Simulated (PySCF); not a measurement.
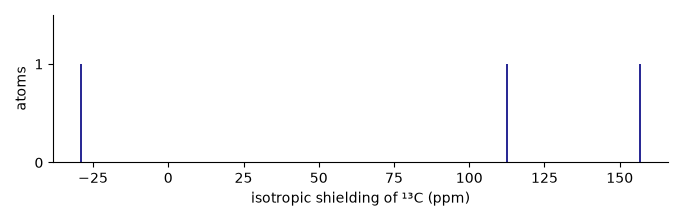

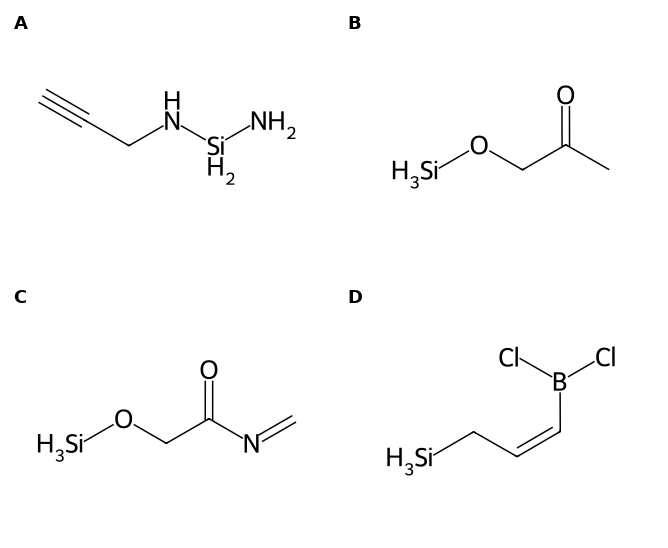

The sticks are computed shieldings of one of the molecules, for one fixed geometry (GFN2-xTB) with near-equal lines merged to their mean. Low shielding means a high chemical shift. Method: GIAO PBE0/pcSseg-1 NMR shielding, non-relativistic, gas phase (PySCF 2.14.0).

**Match the spectrum to a structure.**

B, `CC(=O)CO[SiH3]`. Its 3 C atoms give lines at −29.0, 112.7, 156.6 ppm.

The geometry is semi-empirical. Around B, Si such bond lengths and angles can be off by a tenth of an ångström or more and by several degrees, and values that hang on the shape move with them.

Cost: 4 timed runs behind this (PBE0/pcSseg-1 NMR shielding; inputs of 14 atoms) took 30 to 47 s of wall time each, on one thread of Arm Neoverse N1. The hosts were shared with other jobs.
